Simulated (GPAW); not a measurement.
# Where the electrons go in NiBi

NiBi (space group P6₃/mmc, No. 194); a = 4.192 Å and c = 5.220 Å. The map shows the electron density less that of free, spherical, neutral atoms set at the same places, in a plane through a Ni atom and its nearest neighbour. It comes from a density by PBE in GPAW (a 450 eV cutoff and 7 × 7 × 5 k-points). The cell and the atoms were relaxed with PBE first. The run is spin-polarised and started ferromagnetic. Orange marks more electrons than in the free atoms, purple fewer; grey discs hide the 0.65 Å about each nucleus in or near the plane.

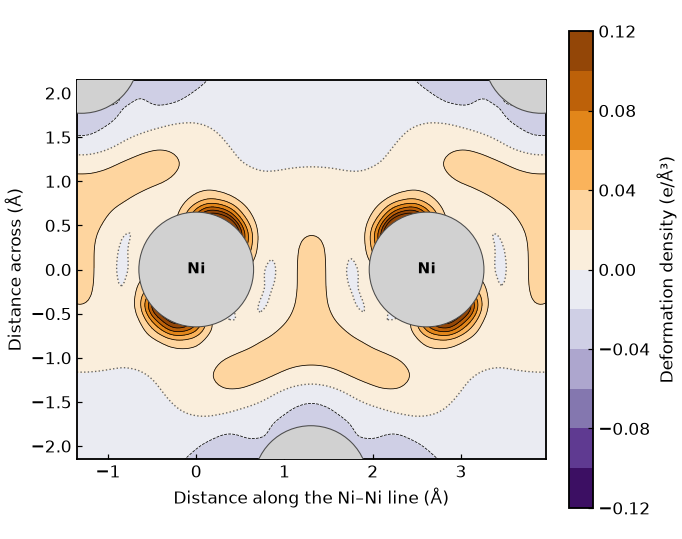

The two atoms are 2.61 Å apart, and the deformation density between them is highest about halfway, at 0.025 e/Å³. There is no strong ridge between the nuclei, as is usual for metals, whose bonding electrons are spread over the whole crystal.

Values given without a source come from calculations.

Measured cost: 81 s on 4 MPI ranks of Arm Neoverse N1, shared host (GPAW, SCF and density, PBE, spin-polarised, NiBi, 4 atoms, k-mesh 7×7×5, cutoff 450 eV).
